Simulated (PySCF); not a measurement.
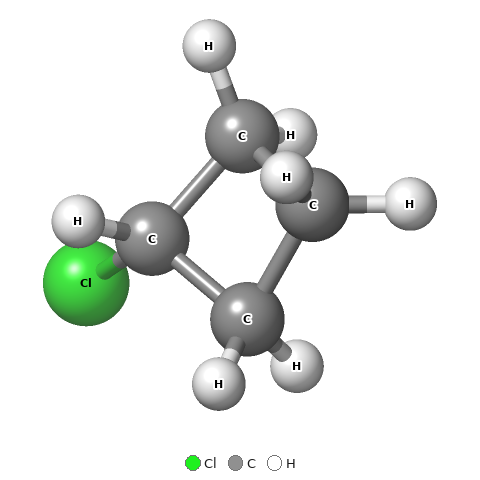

The molecule: C₄H₇Cl (cyclobutyl chloride), SMILES ClC1CCC1.

Simulated rotational absorption lines between 26 and 40 GHz at 10 K: rigid rotor with the equilibrium constants and dipole of one optimised conformer (PBE0-D3(BJ)/def2-SVP, PySCF), commonest isotopes; no centrifugal distortion, hyperfine structure, internal rotation or nuclear-spin weights; lines within 1 MHz of each other are summed.

What are the rotational constants, and what kind of rotor is it?

Answer. Rotational constants A, B, C = 10.18, 2.528, 2.205 GHz; Ray's κ = −0.92, a near-prolate asymmetric top.

Assign the strongest lines, as J(Ka,Kc).

Answer.
| GHz | upper | lower | type | relative intensity |
| --- | --- | --- | --- | --- |
| 38.93 | 8(1,7) | 7(1,6) | a | 1.00 |
| 37.09 | 8(0,8) | 7(0,7) | a | 0.98 |
| 36.39 | 8(1,8) | 7(1,7) | a | 0.92 |
| 38.51 | 8(2,6) | 7(2,5) | a | 0.85 |
| 37.74 | 8(2,7) | 7(2,6) | a | 0.82 |
| 34.12 | 7(1,6) | 6(1,5) | a | 0.80 |

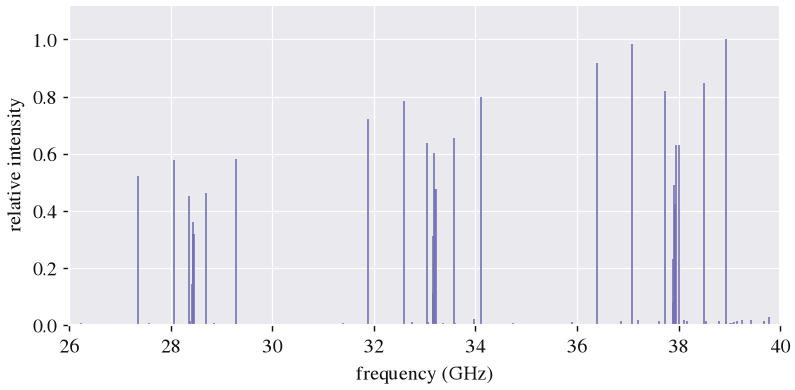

Caveats: coarse grid, loose stop and no frequency check, small forces are noise and the end may be a saddle.

Timing: the PBE0-D3(BJ)/def2-SVP geometry optimisation behind this (12 atoms in its input) took 47 s of wall time on one thread (processor not recorded).
